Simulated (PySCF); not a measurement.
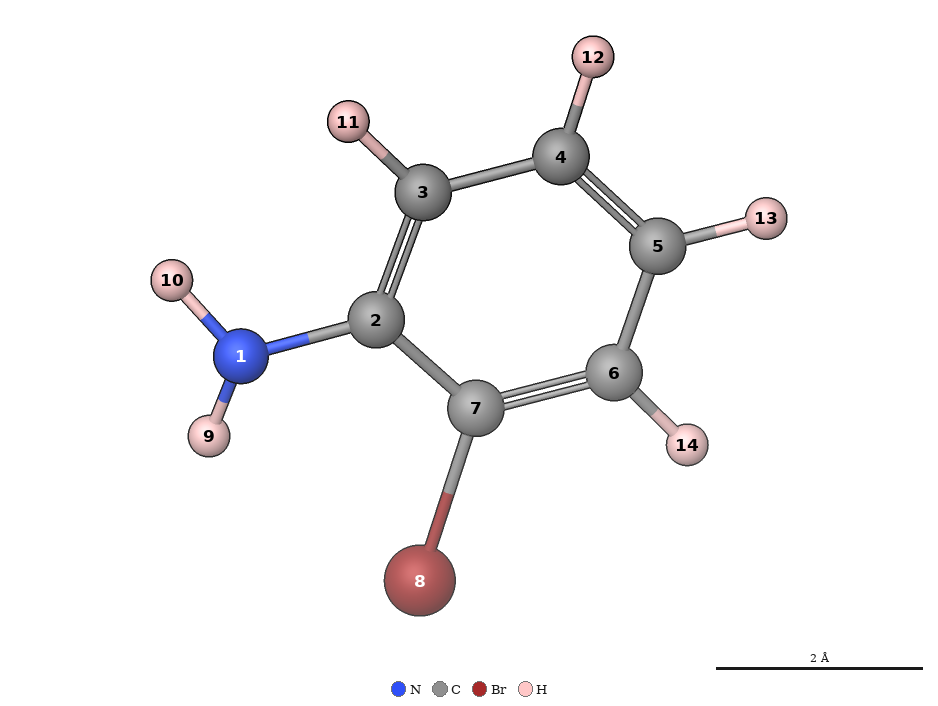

Orthographic view. Distant atoms are faded towards the background colour. The geometry was computed by an optimisation with PBE0-D3(BJ)/def2-SVP. No frequency run is at hand to confirm it as a minimum.

Write a MOL file (V2000) with the atoms in numerical order, bonds sorted by atom number with the orders drawn, and coordinates in the frame of the picture: x right, y up, z towards the viewer, origin at the mean position.

```
C6H6BrN
                    3D

 14 14  0  0  0  0  0  0  0  0999 V2000
   -2.2100   -0.5500    0.1800 N   0  0  0  0  0  0  0  0  0  0  0  0
   -0.8900   -0.2000    0.0800 C   0  0  0  0  0  0  0  0  0  0  0  0
   -0.4300    1.0400    0.5700 C   0  0  0  0  0  0  0  0  0  0  0  0
    0.9100    1.3900    0.5200 C   0  0  0  0  0  0  0  0  0  0  0  0
    1.8500    0.5200   -0.0200 C   0  0  0  0  0  0  0  0  0  0  0  0
    1.4300   -0.7100   -0.5200 C   0  0  0  0  0  0  0  0  0  0  0  0
    0.0800   -1.0600   -0.4600 C   0  0  0  0  0  0  0  0  0  0  0  0
   -0.4600   -2.7400   -1.1500 Br  0  0  0  0  0  0  0  0  0  0  0  0
   -2.5200   -1.3300   -0.3900 H   0  0  0  0  0  0  0  0  0  0  0  0
   -2.8800    0.1800    0.3200 H   0  0  0  0  0  0  0  0  0  0  0  0
   -1.1600    1.7300    1.0000 H   0  0  0  0  0  0  0  0  0  0  0  0
    1.2200    2.3600    0.9100 H   0  0  0  0  0  0  0  0  0  0  0  0
    2.9100    0.7900   -0.0700 H   0  0  0  0  0  0  0  0  0  0  0  0
    2.1400   -1.4200   -0.9500 H   0  0  0  0  0  0  0  0  0  0  0  0
  1  2  1  0
  1  9  1  0
  1 10  1  0
  2  3  2  0
  2  7  1  0
  3  4  1  0
  3 11  1  0
  4  5  2  0
  4 12  1  0
  5  6  1  0
  5 13  1  0
  6  7  2  0
  6 14  1  0
  7  8  1  0
M  END
```

The PBE0-D3(BJ)/def2-SVP geometry optimisation behind this (14 atoms in its input) took 75 s of wall time on one thread (processor not recorded).
